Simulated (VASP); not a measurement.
# XPS shifts in Zr16HC, part 3 of 4

Aim: how the core levels of Zr16HC differ from atom to atom, with and without the screening of the hole.

VASP 6.6.1, plane waves and PAW; the level of theory is named at each step.

So far. Step 2 (Relaxation): The forces on the free atoms are under 0.05 eV/Å, while the fixed ones keep up to 0.56 eV/Å.

## Step 4: Core hole, atom Zr3

This step: final-state core hole with the electron kept at the Fermi level, PBE; plane waves and PAW (Zr_sv, H, C, Zr_sv) (VASP 6.6.1).

System of this step: Zr16HC. The cell holds 18 atoms: 16 Zr, 1 H and 1 C. Its edges and angles: a = 6.460 Å, b = 6.460 Å, c = 25.005 Å, α = 90.0°, β = 90.0°, γ = 60.0°. It derives from Zr. Adsorbate: added CH, site hcp, coverage in monolayers 0.25, cell 2x2, faces one. Vacuum lies along c.

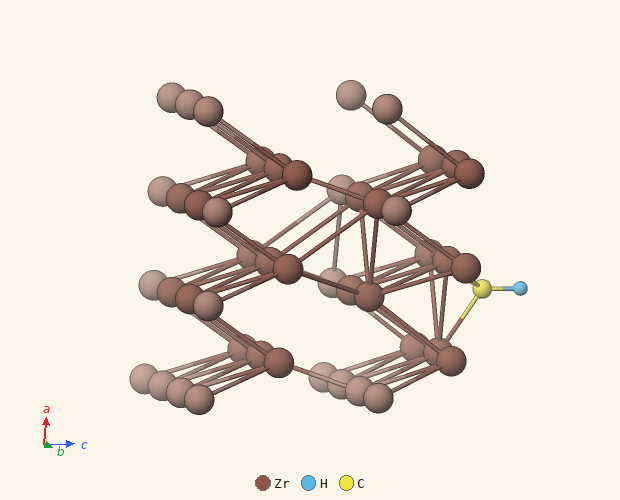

The cell of this step (zirconium brown, hydrogen blue, carbon yellow). Some periodic images of atoms are drawn too.

A core electron of Zr3 (3d) is moved to the Fermi level; this atom comes first in POSCAR as a species of its own.

Contents of INCAR:

```
SYSTEM = Zr16HC
PREC = Normal
ENCUT = 400
EDIFF = 1E-05
NELM = 120
ISMEAR = 0
SIGMA = 0.1
LREAL = Auto
ALGO = Fast
GGA = PE
NBANDS = 122
LASPH = .TRUE.
LWAVE = .FALSE.
LCHARG = .FALSE.
KPAR = 2
NCORE = 4
ICORELEVEL = 2
CLNT = 1
CLN = 3
CLL = 2
CLZ = 1
ISIF = 0
```

Contents of POSCAR:

```
Zr16HC
1.0
    6.4600000000      0.0000000000      0.0000000000
    3.2300000000      5.5945241084      0.0000000000
    0.0000000000      0.0000000000     25.0050000000
Zr H C Zr
1 1 1 15
Direct
    0.0001400182      0.0000025377      0.6039395719
    0.3340426541      0.3333291577      0.7055201392
    0.3336360942      0.3333351597      0.6610699078
    0.4963022108      0.0076502608      0.6101217253
    0.0078069005      0.4961631918      0.6101456211
    0.4963253108      0.4961884861      0.6101053685
    0.8320166569      0.3363293708      0.5084096714
    0.3334123465      0.3333314254      0.5083894372
    0.8319868834      0.8318051674      0.5084163284
    0.3364461380      0.8318678052      0.5084038756
    0.0000000000      0.0000000000      0.4033193360
    0.5000000000      0.0000000000      0.4033193360
    0.0000000000      0.5000000000      0.4033193360
    0.5000000000      0.5000000000      0.4033193360
    0.8333333330      0.3333333330      0.2999400120
    0.3333333330      0.3333333330      0.2999400120
    0.8333333330      0.8333333330      0.2999400120
    0.3333333330      0.8333333330      0.2999400120
```

Contents of KPOINTS:

```
Automatic mesh
0
Gamma
4 4 1
0 0 0
```

The projector-augmented-wave data sets are Zr_sv, H, C and Zr_sv (PBE family, release 64).

Started as:

```
$ mpirun -np 8 vasp_std
```

The program printed:

```text
[banner, memory and clock lines left out]
running    8 mpi-ranks, on    1 nodes
 distrk:  each k-point on    4 cores,    2 groups
 distr:  one band on    4 cores,    1 groups

 POSCAR found type information on POSCAR ZrH C Zr
 POSCAR found :  4 types and      18 ions
 LDA part: xc-table for (Slater+PW92), standard interpolation
 POSCAR, INCAR and KPOINTS ok, starting setup
 FFT: planning ... GRIDC
 FFT: planning ... GRID_SOFT
 FFT: planning ... GRID
 WAVECAR not read
 entering main loop
       N       E                     dE             d eps       ncg     rms          rms(c)
DAV:   1     0.161242714647E+04    0.16124E+04   -0.92726E+04  3032   0.120E+03
DAV:   2    -0.136460461209E+03   -0.17489E+04   -0.17047E+04  2756   0.400E+02
DAV:   3    -0.316150679426E+03   -0.17969E+03   -0.17473E+03  3832   0.851E+01
DAV:   4    -0.345769723391E+03   -0.29619E+02   -0.29331E+02  4296   0.333E+01
DAV:   5    -0.350566667332E+03   -0.47969E+01   -0.47907E+01  3672   0.996E+00    0.483E+01
RMM:   6    -0.443179986786E+03   -0.92613E+02   -0.21469E+02  3522   0.216E+01    0.316E+01
RMM:   7    -0.393320382368E+03    0.49860E+02   -0.18528E+02  3668   0.163E+01    0.274E+01
RMM:   8    -0.337400533609E+03    0.55920E+02   -0.17031E+01  3498   0.829E+00    0.175E+01
RMM:   9    -0.332388308511E+03    0.50122E+01   -0.63154E+00  3820   0.339E+00    0.150E+01
RMM:  10    -0.328361206020E+03    0.40271E+01   -0.10486E+01  3671   0.420E+00    0.833E+00
RMM:  11    -0.329120553773E+03   -0.75935E+00   -0.39808E+00  3666   0.328E+00    0.867E+00
RMM:  12    -0.327398474763E+03    0.17221E+01   -0.38083E+00  3653   0.317E+00    0.331E+00
RMM:  13    -0.327188806808E+03    0.20967E+00   -0.65781E-01  3733   0.148E+00    0.181E+00
RMM:  14    -0.327113051564E+03    0.75755E-01   -0.23307E-01  3910   0.940E-01    0.816E-01
RMM:  15    -0.327115712846E+03   -0.26613E-02   -0.14229E-01  4479   0.587E-01    0.400E-01
RMM:  16    -0.327115542044E+03    0.17080E-03   -0.37730E-02  4472   0.331E-01    0.205E-01
RMM:  17    -0.327116464760E+03   -0.92272E-03   -0.19045E-02  4435   0.223E-01    0.103E-01
RMM:  18    -0.327117856344E+03   -0.13916E-02   -0.11491E-02  4545   0.160E-01    0.973E-02
RMM:  19    -0.327118574130E+03   -0.71779E-03   -0.50459E-03  4351   0.121E-01    0.611E-02
RMM:  20    -0.327119493560E+03   -0.91943E-03   -0.30643E-03  4332   0.935E-02    0.687E-02
WARNING in EDDRMM: call to ZHEGV failed, returncode =   6  3     53
WARNING in EDDRMM: call to ZHEGV failed, returncode =   8  4     62
RMM:  21    -0.327119866347E+03   -0.37279E-03   -0.18487E-03  4139   0.717E-02    0.300E-02
RMM:  22    -0.327120269135E+03   -0.40279E-03   -0.11843E-03  4091   0.586E-02    0.247E-02
WARNING in EDDRMM: call to ZHEGV failed, returncode =   8  4     33
RMM:  23    -0.327120487949E+03   -0.21881E-03   -0.70760E-04  3896   0.458E-02    0.218E-02
WARNING in EDDRMM: call to ZHEGV failed, returncode =   8  4     44
RMM:  24    -0.327120624669E+03   -0.13672E-03   -0.42302E-04  3828   0.360E-02    0.926E-03
WARNING in EDDRMM: call to ZHEGV failed, returncode =   6  3     27
WARNING in EDDRMM: call to ZHEGV failed, returncode =   8  4    102
RMM:  25    -0.327120722756E+03   -0.98088E-04   -0.29882E-04  3703   0.295E-02    0.140E-02
RMM:  26    -0.327120794463E+03   -0.71707E-04   -0.16877E-04  3397   0.230E-02    0.702E-03
WARNING in EDDRMM: call to ZHEGV failed, returncode =   8  4     27
RMM:  27    -0.327120936608E+03   -0.14215E-03   -0.12267E-04  3216   0.193E-02    0.287E-03
RMM:  28    -0.327121015496E+03   -0.78888E-04   -0.79889E-05  2776   0.157E-02    0.263E-03
RMM:  29    -0.327121082243E+03   -0.66746E-04   -0.62863E-05  2633   0.136E-02    0.122E-03
RMM:  30    -0.327121106311E+03   -0.24068E-04   -0.41701E-05  2262   0.115E-02    0.916E-04
RMM:  31    -0.327121114772E+03   -0.84611E-05   -0.28073E-05  2079   0.101E-02
   1 F= -.32712111E+03 E0= -.32706236E+03  d E =-.117516E+00
```

It took 3.2 min on 8 MPI ranks of AMD EPYC 7R32 (Zen 2), shared host; peak memory 2.1 GiB; 22 min of CPU time.

Parts of OUTCAR (step 4):

```text
The static configuration has the point symmetry C_1 .

 Found     10 irreducible k-points:

   NELECT =     198.0000    total number of electrons

 the core state eigenenergies are
   1-  1s -17855.9710  2s  -2501.7225  2p  -2234.7666  3s   -421.5492  3p   -334.3034
       3d   -192.4426
   2-
   3-  1s   -263.0968
   4-  1s -17815.0054  2s  -2462.2291  2p  -2194.7372  3s   -397.5236  3p   -310.4074
       3d   -167.5091
   5-  1s -17815.0065  2s  -2462.2302  2p  -2194.7383  3s   -397.5246  3p   -310.4084
       3d   -167.5101
   6-  1s -17815.0044  2s  -2462.2281  2p  -2194.7362  3s   -397.5227  3p   -310.4065
       3d   -167.5081
   7-  1s -17814.8206  2s  -2462.0417  2p  -2194.5499  3s   -397.3435  3p   -310.2274
       3d   -167.3284
   8-  1s -17814.7194  2s  -2461.9334  2p  -2194.4420  3s   -397.2386  3p   -310.1225
       3d   -167.2229
   9-  1s -17814.8209  2s  -2462.0420  2p  -2194.5501  3s   -397.3438  3p   -310.2277
       3d   -167.3287
  10-  1s -17814.8203  2s  -2462.0414  2p  -2194.5496  3s   -397.3433  3p   -310.2271
       3d   -167.3282
  11-  1s -17814.8707  2s  -2462.0852  2p  -2194.5941  3s   -397.3808  3p   -310.2646
       3d   -167.3656
  12-  1s -17814.8558  2s  -2462.0747  2p  -2194.5832  3s   -397.3719  3p   -310.2557
       3d   -167.3569
  13-  1s -17814.8557  2s  -2462.0745  2p  -2194.5830  3s   -397.3717  3p   -310.2556
       3d   -167.3567
  14-  1s -17814.8560  2s  -2462.0748  2p  -2194.5833  3s   -397.3720  3p   -310.2558
       3d   -167.3570
  15-  1s -17815.3254  2s  -2462.5021  2p  -2195.0155  3s   -397.7705  3p   -310.6541
       3d   -167.7545
  16-  1s -17815.3284  2s  -2462.5054  2p  -2195.0187  3s   -397.7737  3p   -310.6573
       3d   -167.7577
  17-  1s -17815.3254  2s  -2462.5021  2p  -2195.0155  3s   -397.7705  3p   -310.6541
       3d   -167.7545
  18-  1s -17815.3254  2s  -2462.5021  2p  -2195.0155  3s   -397.7705  3p   -310.6541
       3d   -167.7545

 E-fermi :   1.4427

 k-point     1 :       0.0000    0.0000    0.0000
  band No.  band energies     occupation
    ...
     90       0.3844      2.00000
     91       0.6244      2.00000
     92       0.6247      2.00000
     93       0.8949      2.00000
     94       1.3277      1.89640
     95       1.5668      0.07939
     96       1.5673      0.07812
     97       1.7221      0.00008
     98       1.8309      0.00000
     99       1.9892      0.00000
    ...

 k-point     2 :       0.2500   -0.0000    0.0000
  band No.  band energies     occupation
    ...
     92       0.7719      2.00000
     93       0.8946      2.00000
     94       1.1074      2.00000
     95       1.4108      1.34862
     96       1.4613      0.79273
     97       1.4965      0.44671
     98       1.5908      0.03623
     99       1.6196      0.01237
    100       1.6851      0.00061
    101       1.7661      0.00000
    ...

 POSITION                                       TOTAL-FORCE (eV/Angst)
 -----------------------------------------------------------------------------------
      0.00091      0.00001     15.10151         0.000362     -0.000007     -1.322310
      3.23457      1.86482     17.64153        -0.001823     -0.000050     -0.021719
      3.23196      1.86485     16.53005        -0.002013     -0.000195     -0.251751
      3.23082      0.04280     15.25609         0.000067      0.225091      0.288831
      1.65304      2.77580     15.25669         0.196865     -0.113428      0.289776
      4.80895      2.77594     15.25568        -0.193872     -0.111619      0.287576
      6.46117      1.88160     12.71278        -0.001080     -0.287028      0.396389
      3.23050      1.86483     12.71228         0.002078      0.000220     -0.115745
      8.06137      4.65355     12.71295         0.248198      0.143712      0.396158
      4.86038      4.65390     12.71264        -0.249556      0.143056      0.395833
      0.00000      0.00000     10.08500        -0.000014      0.000011     -0.680499
      3.23000      0.00000     10.08500         0.000343     -0.057672     -0.589726
      1.61500      2.79726     10.08500        -0.049855      0.029017     -0.589476
      4.84500      2.79726     10.08500         0.049893      0.028651     -0.590020
      6.46000      1.86484      7.50000         0.000058     -0.006454      0.522726
      3.23000      1.86484      7.50000         0.000182      0.000050      0.538245
      8.07500      4.66210      7.50000         0.005701      0.003309      0.522761
      4.84500      4.66210      7.50000        -0.005533      0.003336      0.522950
 -----------------------------------------------------------------------------------
    total drift:                                0.001352     -0.000537      0.014280

  FREE ENERGIE OF THE ION-ELECTRON SYSTEM (eV)
  ---------------------------------------------------
  free  energy   TOTEN  =      -327.1211147718 eV

  energy  without entropy=     -327.0035988313  energy(sigma->0) =     -327.06235680

[... 7 parts as in an earlier step ...]

[... 5 further parts left out ...]
```

This step gave:

```yaml
free_energy_toten: -327.1211 eV
energy_at_zero_smearing: -327.0624 eV
fermi_energy: 1.443 eV
```

This is the reference for holes on Zr.

## Step 5: Core hole, atom Zr6

The same hole on the next atom.

INCAR is that of step 4.

POSCAR: that of step 4 with these lines changed.

```diff
@@ -8,8 +8,8 @@
 Direct
-    0.0001400182      0.0000025377      0.6039395719
+    0.4963253108      0.4961884861      0.6101053685
     0.3340426541      0.3333291577      0.7055201392
     0.3336360942      0.3333351597      0.6610699078
+    0.0001400182      0.0000025377      0.6039395719
     0.4963022108      0.0076502608      0.6101217253
     0.0078069005      0.4961631918      0.6101456211
-    0.4963253108      0.4961884861      0.6101053685
     0.8320166569      0.3363293708      0.5084096714
```

KPOINTS is that of step 4.

Started as:

```
$ mpirun -np 8 vasp_std
```

The program printed:

```text
[... set-up lines as in an earlier step ...]
 entering main loop
       N       E                     dE             d eps       ncg     rms          rms(c)
DAV:   1     0.162242031085E+04    0.16224E+04   -0.92610E+04  3024   0.120E+03
DAV:   2    -0.136775823383E+03   -0.17592E+04   -0.17160E+04  2772   0.401E+02
DAV:   3    -0.315639395260E+03   -0.17886E+03   -0.17389E+03  3856   0.852E+01
DAV:   4    -0.344996479470E+03   -0.29357E+02   -0.29049E+02  4232   0.332E+01
[...]
RMM:  18    -0.327119650455E+03   -0.13157E-02   -0.83484E-03  4500   0.142E-01    0.116E-01
RMM:  19    -0.327120147988E+03   -0.49753E-03   -0.43691E-03  4380   0.113E-01    0.484E-02
RMM:  20    -0.327120839866E+03   -0.69188E-03   -0.27397E-03  4348   0.854E-02    0.390E-02
WARNING in EDDRMM: call to ZHEGV failed, returncode =   8  4     50
RMM:  21    -0.327121383947E+03   -0.54408E-03   -0.15883E-03  4189   0.672E-02    0.189E-02
RMM:  22    -0.327121808782E+03   -0.42483E-03   -0.99128E-04  4099   0.541E-02    0.118E-02
WARNING in EDDRMM: call to ZHEGV failed, returncode =   6  3     46
RMM:  23    -0.327122015087E+03   -0.20631E-03   -0.66528E-04  3973   0.423E-02    0.126E-02
WARNING in EDDRMM: call to ZHEGV failed, returncode =   8  4     91
WARNING in EDDRMM: call to ZHEGV failed, returncode =   6  3     76
RMM:  24    -0.327122159891E+03   -0.14480E-03   -0.42276E-04  3877   0.342E-02    0.598E-03
RMM:  25    -0.327122273889E+03   -0.11400E-03   -0.28523E-04  3691   0.271E-02    0.462E-03
WARNING in EDDRMM: call to ZHEGV failed, returncode =   8  4     77
RMM:  26    -0.327122444699E+03   -0.17081E-03   -0.18212E-04  3395   0.217E-02    0.284E-03
WARNING in EDDRMM: call to ZHEGV failed, returncode =   6  3     91
RMM:  27    -0.327122537800E+03   -0.93101E-04   -0.12732E-04  3084   0.175E-02    0.203E-03
RMM:  28    -0.327122599838E+03   -0.62038E-04   -0.83850E-05  2770   0.145E-02    0.160E-03
RMM:  29    -0.327122640739E+03   -0.40901E-04   -0.63756E-05  2573   0.125E-02    0.900E-04
RMM:  30    -0.327122662767E+03   -0.22028E-04   -0.44642E-05  2355   0.108E-02    0.685E-04
RMM:  31    -0.327122672692E+03   -0.99247E-05   -0.33204E-05  2138   0.948E-03
   1 F= -.32712267E+03 E0= -.32706815E+03  d E =-.109036E+00
```

Run time: 3.5 min. Hardware: 8 MPI ranks; peak memory 2.2 GiB.

From OUTCAR (step 5):

```text
 POSITION                                       TOTAL-FORCE (eV/Angst)
 -----------------------------------------------------------------------------------
      4.80895      2.77594     15.25568        -0.717581     -0.414078     -0.128470
      3.23457      1.86482     17.64153         0.056696      0.033760     -0.026420
      3.23196      1.86485     16.53005         0.657345      0.380821     -0.526609
      0.00091      0.00001     15.10151        -0.023962     -0.013953     -0.074819
      3.23082      0.04280     15.25609         0.030023     -0.067542      0.133174
      1.65304      2.77580     15.25669        -0.041381      0.058735      0.134416
      6.46117      1.88160     12.71278        -0.205155      0.170241      0.246036
      3.23050      1.86483     12.71228         0.282749      0.162388      0.333403
      8.06137      4.65355     12.71295        -0.084861     -0.048429     -0.031782
      4.86038      4.65390     12.71264         0.044675     -0.262458      0.245688
      0.00000      0.00000     10.08500        -0.011453     -0.006584     -0.700690
      3.23000      0.00000     10.08500         0.013188     -0.022919     -0.576833
      1.61500      2.79726     10.08500        -0.013351      0.022810     -0.576505
      4.84500      2.79726     10.08500         0.016680      0.009415     -0.567745
[...]
-----------------------------------------------------------------------------------
    total drift:                               -0.000308     -0.001489      0.018344

  FREE ENERGIE OF THE ION-ELECTRON SYSTEM (eV)
  ---------------------------------------------------
  free  energy   TOTEN  =      -327.1226726920 eV

  energy  without entropy=     -327.0136370953  energy(sigma->0) =     -327.06815489

[... 2 parts as in an earlier step ...]

[... 1 further part left out ...]
[key lines of the parts left out:]
E-fermi :   1.4762
```

Against the hole on Zr3 the energy differs by -0.01 eV.

[end of part 3 of 4]

[Lines on the potential files, build, host, timing and source positions are cut from VASP's logs without a mark.]

[Logs are printed without paths, hosts, clocks, repeated set-up lines and the standing remarks that a program may print on its own settings, such as how far it seeks lower states.]

[Hosts, paths, dates, database ids (printed as entryN), source tags and the programs' standing remarks are cut or masked in the printed files.]
